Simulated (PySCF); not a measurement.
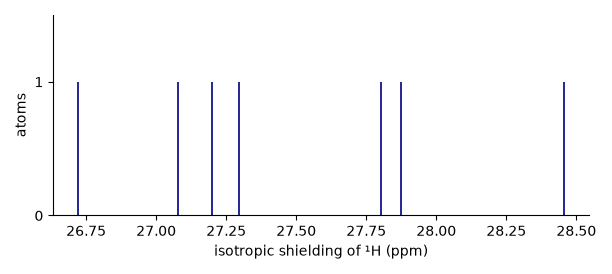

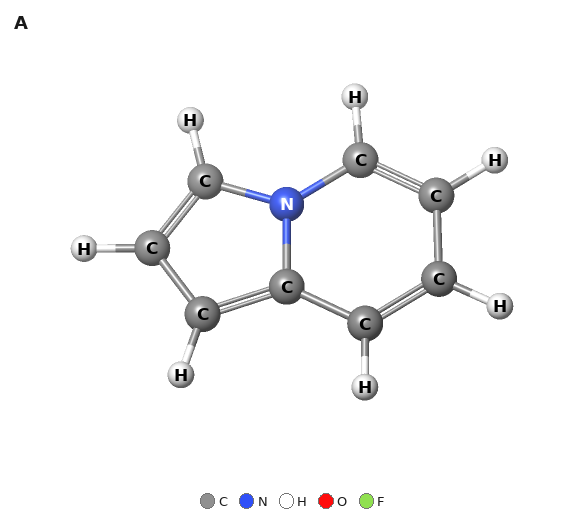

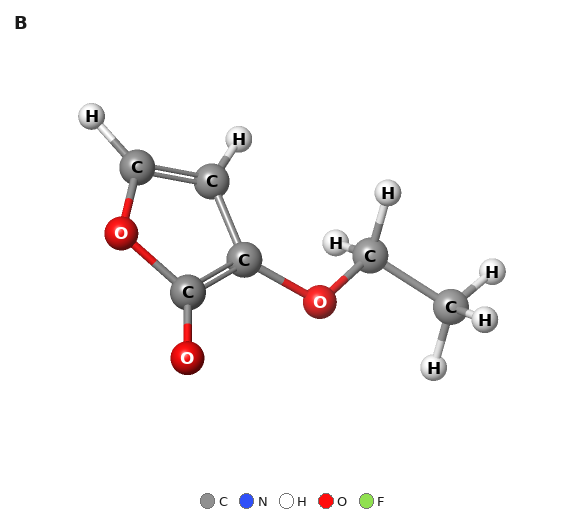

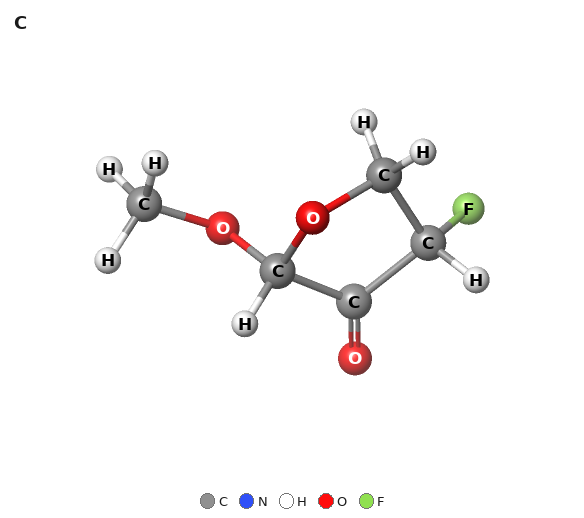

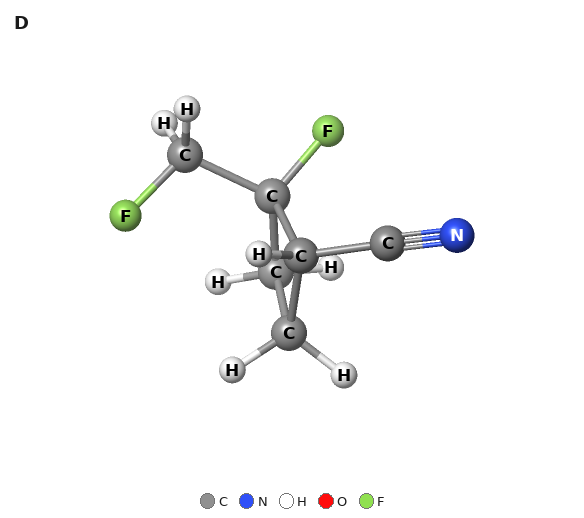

The sticks are computed shieldings of one of the molecules, for one fixed geometry (GFN2-xTB) with near-equal lines merged to their mean. Low shielding means a high chemical shift. Method: GIAO PBE0/pcSseg-1 NMR shielding, non-relativistic, gas phase (PySCF 2.14.0).

### Match the spectrum to a structure.

C, `CO[C@@H]1OC[C@H](F)C1=O`. Its 7 H atoms give lines at 26.72, 27.08, 27.20, 27.29, 27.80, 27.87, 28.46 ppm.

Timing: 4 timed runs behind this (PBE0/pcSseg-1 NMR shielding; inputs of 16 atoms) took 27 to 37 s of wall time each, on one thread (processor not recorded).
